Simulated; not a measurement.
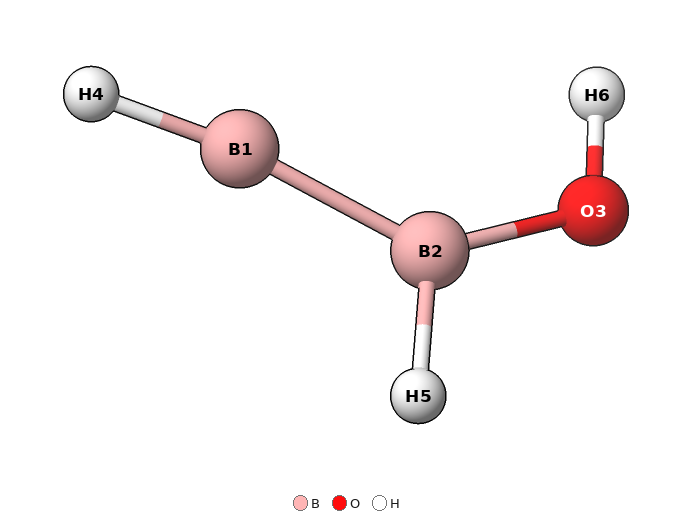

Numbered structure. The species is neutral and a spin doublet. The geometry was computed by an optimisation with PBE0-D4/def2-TZVP. No frequency run is at hand to confirm it as a minimum.

> How are the neighbours of atom 2 arranged?

B2 has 3 neighbours (B1 at 1.60, O3 at 1.36, H5 at 1.21 Å); the arrangement is trigonal planar.

> What is the geometry at O3?

O3 has 2 neighbours (B2 at 1.36, H6 at 0.96 Å); the arrangement is bent.

Time and hardware: the PBE0-D4/def2-TZVP relaxation behind this (6 atoms in its input) took 11 s on 2 threads of Intel Xeon 6975P-C. The host was shared, so the time is rough. The program was a development build.
